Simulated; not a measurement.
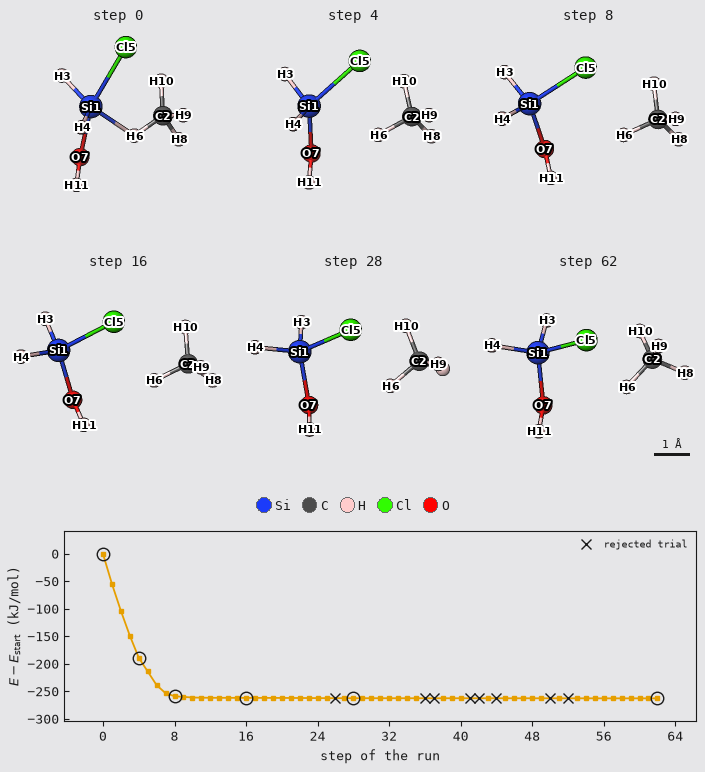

Frames of a relaxation of CH₇ClOSi (started from a transition state, displaced along its imaginary mode), marked on the history of the run. The picture is a ball-and-stick view, seen at a tilt.

These are results of RKS PBE0-D4/def2-TZVP, not measurements.

Input
```yaml
crystal:
  periodic: [false, false, false]
  atoms:
    - {symbol: Si, position_ang: [-0.453507, 0.565203, -0.734571]}
    - {symbol: C, position_ang: [0.355391, -1.006502, 0.734310]}
    - {symbol: H, position_ang: [-1.916063, 0.683961, -0.577652]}
    - {symbol: H, position_ang: [0.453607, 1.194037, -1.704343]}
    - {symbol: Cl, position_ang: [-0.650573, -1.191884, -2.048949]}
    - {symbol: H, position_ang: [0.320382, -0.009037, 0.768749]}
    - {symbol: O, position_ang: [-0.040435, 1.611893, 0.591901]}
    - {symbol: H, position_ang: [0.724150, -1.022214, 1.758376]}
    - {symbol: H, position_ang: [1.095077, -1.444130, 0.061927]}
    - {symbol: H, position_ang: [-0.588369, -1.569250, 0.692855]}
    - {symbol: H, position_ang: [0.700341, 2.188123, 0.457396]}
basis:
  gaussian: {orbitals: def2-TZVP}
hamiltonian: {xc: pbe0, dispersion: d4}
relax: {f_tol: 0.005, max_steps: 200}
```

Command:
```bash
dft run in.yaml --threads 4 --pin off --events-out ev --progress --plain --max-ram 9574MiB
```

Q: Describe the path.

A: After 54 accepted moves (62 points after the start) the energy has fallen by 262.5 kJ/mol. The largest force component goes from 5.7 to 0.0035 eV/Å. The line search rejected the trial steps at points 26, 36, 37, 41, 42, 44, 50, 52 of the run, counted from 0. The forces were under the threshold at step 31 (counted from 0), but the run went on from there. The largest move after the best rigid fit is that of H4, 1.90 Å. By element the largest moves are H 1.90 Å, Cl 1.68 Å, C 0.86 Å, Si 0.80 Å, O 0.80 Å. Among the contacts that change: Si1–H6 1.786 → 3.409 Å, Si1–C2 2.298 → 3.895 Å, Si1–Cl5 2.203 → 2.056 Å, Si1–O7 1.739 → 1.634 Å. Among the angles between lasting bonds that change: Cl5–Si1–O7 163.0° → 111.4°, H6–C2–H8 89.6° → 109.6°, H3–Si1–H4 130.4° → 112.7°. Among other motions, groups turn about Si1–O7 by about 40°. The run took 4.8 min on 4 threads of Intel Xeon @ 2.50GHz, with other jobs on the host. From step 0 to 4: H4 moves most (0.71 Å), energy −188.8 kJ/mol. From step 4 to 8: H4 moves most (0.77 Å), energy −69.9 kJ/mol. From step 8 to 16: H4 moves most (0.43 Å), energy −2.98 kJ/mol. From step 16 to 28: H3 moves most (0.64 Å), energy −0.61 kJ/mol. From step 28 to 62: H9 moves most (0.67 Å), energy −0.27 kJ/mol.
